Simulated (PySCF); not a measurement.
## Electronic structure of C3H3F3 (SMILES C=C(F)C(F)F) in real space

Input file:

```
{"job": {"kind": "nmr", "xc": "PBE0", "basis": "pcSseg-1"}, "charge": 0, "multiplicity": 1}
C     -1.085418    -0.288477    -0.839557
C     -0.201702     0.476538    -0.214574
F     -0.203854     1.805114    -0.321222
C      0.893825    -0.025045     0.691049
F      1.643909    -0.951384     0.059860
F      0.368836    -0.612573     1.786286
H     -1.035898    -1.371177    -0.720335
H     -1.859623     0.148115    -1.472166
H      1.540436     0.811754     1.008118
```

Launched as:

```sh
OMP_NUM_THREADS=1 python probes_run.py task.json out
```

Geometry: PBE0-D3(BJ)/def2-SVP.

Method: PBE0/pcSseg-1, SCF density, gas phase, non-relativistic (PySCF 2.14.0).

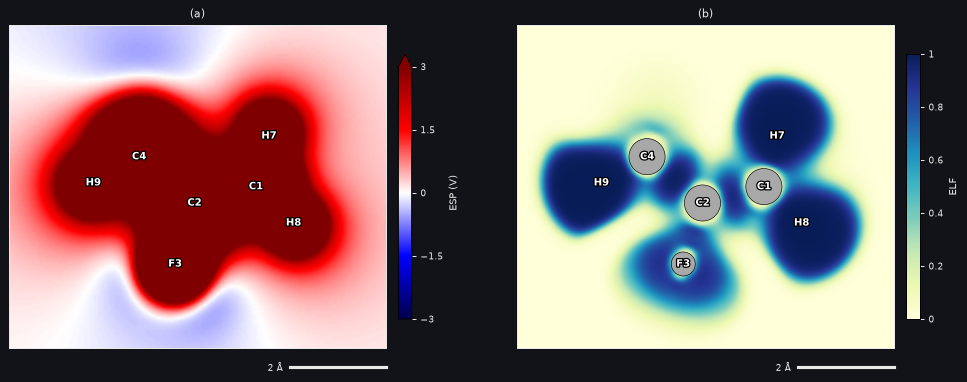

Figure 1. (a) molecular electrostatic potential; (b) ELF on the plane of atoms C2, C1 and H8. Grey discs cover the atomic cores in the ELF map.

### What does the map show?

The plane passes through C, F and H nuclei. C–C (1.33 Å): the ELF peaks at about 0.90 between the atoms (a multiple bond). C–F (1.33 Å): the ELF peaks at about 0.85 between the atoms; a polar covalent bond. C–H (1.09 Å): the ELF climbs to about 1 towards the hydrogen, as it does in any bond to H: an ordinary covalent bond to hydrogen. C–C (1.51 Å): the ELF peaks at about 1 between the atoms: localised, covalent bonding. The ELF also peaks beside F3, away from the bonds: lone-pair regions. In this plane, outside the dense part of the molecule, the potential is most negative (−0.5 V) near F5, which lies off the plane.

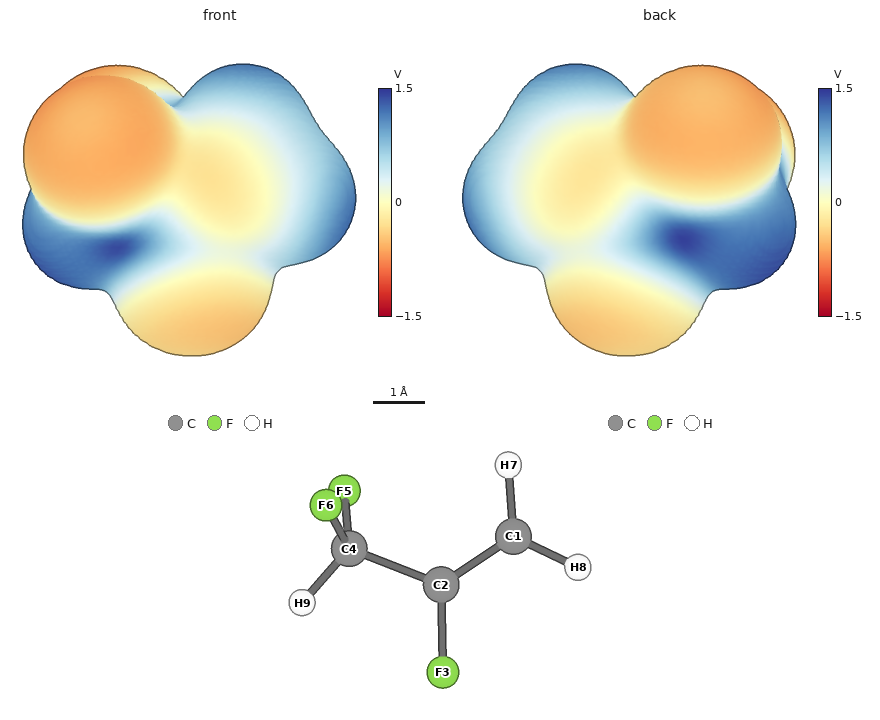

Figure 2. The electrostatic potential painted on the density surface at 0.002 e/bohr³, seen from the front and from behind; red is negative and blue positive. The bare structure is drawn below in the same view.

### Which sites attract a positive test charge, and which a negative one?

A positive charge is drawn to the negative regions and a negative charge to the positive ones. The most negative region (about −0.7 V) lies over F5 and F6, the most positive (about +1.4 V) over C2, C4 and H9.

### What dipole moment does the calculation give?

Its dipole moment is 0.76 D.

Run time: the PBE0/pcSseg-1 NMR shielding run behind this (9 atoms in its input) took 11 s on one thread of Arm Neoverse V1, with a peak memory of 0.56 GiB. The host was shared, so the time is rough.
